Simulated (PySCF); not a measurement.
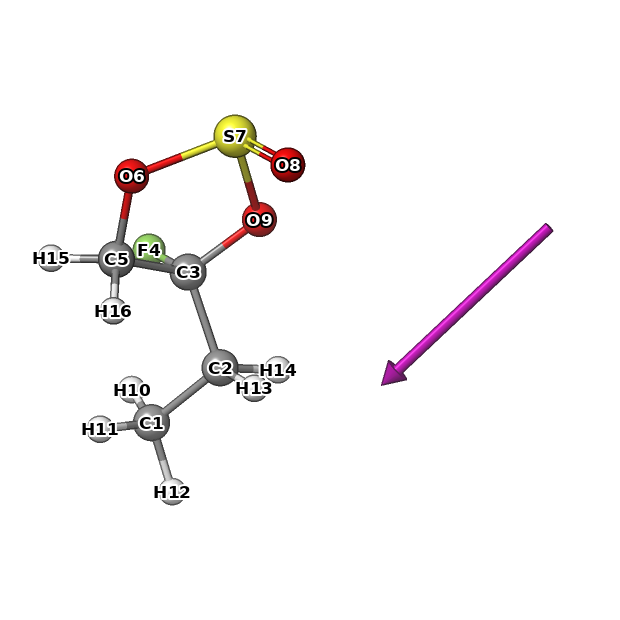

The arrow beside the molecule shows the direction of the dipole moment, from the negative to the positive end (its length means nothing). Geometry: a frame of a GFN2-xTB molecular-dynamics simulation, not a minimum. Method: PBE0/pcSseg-1, gas phase (PySCF 2.14.0).

**How large is the dipole moment?**

1.95 D; it points from the side of O8 to the side of H11, H12 (the outermost atoms at the two ends).

The PBE0/pcSseg-1 NMR shielding run behind this (16 atoms in its input) needed 72 s on one thread (processor not recorded).
